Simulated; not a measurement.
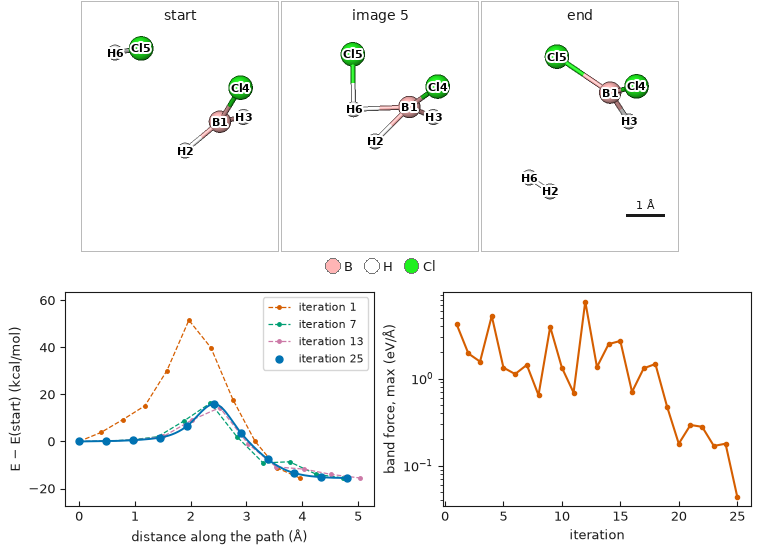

A nudged-elastic-band calculation for BH3Cl2, made up at the start of BH2Cl and HCl. Images are numbered from 0 (start) to 10 (end). The plot follows the band through its iterations. The picture is a ball-and-stick view, seen from a free direction.

Theory: RKS B3LYP-D4/cc-pVDZ. Settings: 9 movable images; climbing image; force threshold 0.05 eV/Å; iteration limit 60; starting path through a guess of the saddle point.

How did the profile develop, and is the result final?

The result is final at these settings. The band converged in 25 iterations. The largest component of the band force went from 4.2 to 0.044 eV/Å. The climbing image converged on the top of the path. Its vibrational analysis gives one imaginary mode (863i cm⁻¹), as a transition state must have. The first iteration put the highest image at 51.6 kcal/mol. The highest point, image 5, lies 15.9 kcal/mol above the start and 31.4 kcal/mol above the end; the end is at −15.5 kcal/mol relative to the start.

Limits of the set-up: the start holds two separate molecules, 3.0 Å apart at their closest, whose relative position is a soft coordinate.

Wall times: B3LYP-D4/cc-pVDZ vibrational analysis, 22 s; B3LYP-D4/cc-pVDZ path search (6 atoms), 3.2 min. They ran on one thread of AMD EPYC 9R45 (Zen 5). This isn't a like-for-like benchmark. The hosts were shared with other jobs. The program was a development build.
